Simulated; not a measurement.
Single-point calculation, with input and output: CoGe

The run: single-point calculation of CoGe (2 atoms in the cell). Method and program: DFT, PBE, plane waves, PAW.

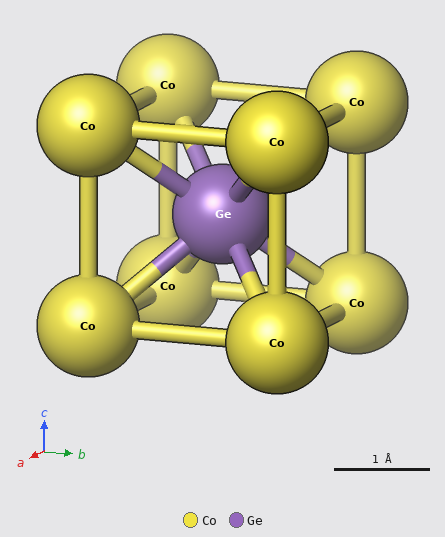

Fig. 1: The structure (ball-and-stick view of the cell of the calculation, seen slightly off an axis). Near neighbours in the crystal (not all of them lie inside the picture): Co has 6 Co at 2.16 Å and 8 Ge at 1.87 Å; Ge has 8 Co at 1.87 Å and 6 Ge at 2.16 Å.

**Input**
```yaml
crystal:
  lattice:
    - [2.1564769265, 0.0, 0.0]
    - [0.0, 2.1564769265, 0.0]
    - [0.0, 0.0, 2.1564769265]
  atoms:
    - { symbol: Co, position: [0.0, 0.0, 0.0], spin: 1.7 }
    - { symbol: Ge, position: [0.5, 0.5, 0.5] }
magnetization:
  spin_polarized: true
kpoints:
  mp_grid: { grid: [15, 15, 15] }
scf:
  occupations: { method: fixed }
  max_iter: 50
hamiltonian:
  xc: pbe
  pseudopotentials: { kind: paw }
output:
  forces: true
  stress: true
  eigenvalues: true
basis:
  ecutwfc: 600
```

Run on 1 thread of Arm Neoverse V1, 24 GiB of memory available, shared host.

Launch command:
```bash
dft run input.yaml --threads 1 --pin off --max-ram 3072MiB --backend cpu --events-out ev --progress --plain --runs-dir out
```

**What the program printed**
```
Error: inconsistent input (scf.occupations.method, magnetization): a σ = 0 step fill (method: fixed, or a smearing width below the step floor) cannot realise an odd electron count (31) without a locked total moment — the per-k integer fill puts the same N_el/2 bands in each spin channel; set magnetization.spin_polarized: true with magnetization.spin_locking.lock_magnetization: hard and an odd magnetization.initial_magnetization (the unpaired electron then fills one channel), or use a smearing method with a finite width, such as fermi_dirac
```

**Outcome**

- outcome: refused by the program
- space group (tolerance 0.01 Å): Pm-3m (221)

A setting was made wrong on purpose: fixed occupations whatever the gap (`scf.occupations`). Fixed occupations are valid only where a gap stays open. The program refused the input: “inconsistent input (scf.occupations.method, magnetization): a σ = 0 step fill (method: fixed, or a smearing width below the step floor) cannot realise an odd electron count (31) without a locked total moment — the per-k integer fill puts the same N_el/2 bands in each spin channel …”

Time and hardware: the run behind this (2 atoms in its input) lasted 0.07 s of wall time on one thread of Arm Neoverse V1. The machine was shared with other jobs. The program was a development build.
